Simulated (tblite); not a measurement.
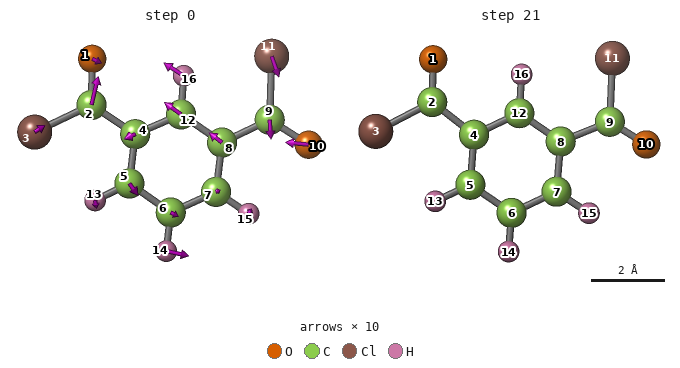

The structure of C₈H₄Cl₂O₂ before (left) and after (right) a relaxation, at one scale. The purple arrows give the displacements, 10 times their true length.

Style: ball-and-stick. Shown at a tilt.

Method: GFN2-xTB geometry optimisation, gas phase in tblite. 

### Summarise the run.

Over 21 geometry steps the energy falls by 16.5 kcal/mol. The largest move after the best rigid fit is that of C2, 0.083 Å. Largest moves by element: C 0.083 Å, H 0.067 Å, O 0.067 Å, Cl 0.063 Å. Some distances before and after: C9–O10 1.282 → 1.190 Å, C7–C8 1.381 → 1.399 Å, C2–Cl3 1.753 → 1.769 Å, C5–C6 1.400 → 1.384 Å. Among the angles between lasting bonds that change: C2–C4–C5 117.0° → 123.7°, C2–C4–C12 122.8° → 116.5°, Cl3–C2–C4 120.6° → 114.4°. Cost: 0.44 s on 1 thread of Intel(R) Xeon(R) Platinum 8259CL CPU @ 2.50GHz (shared host).
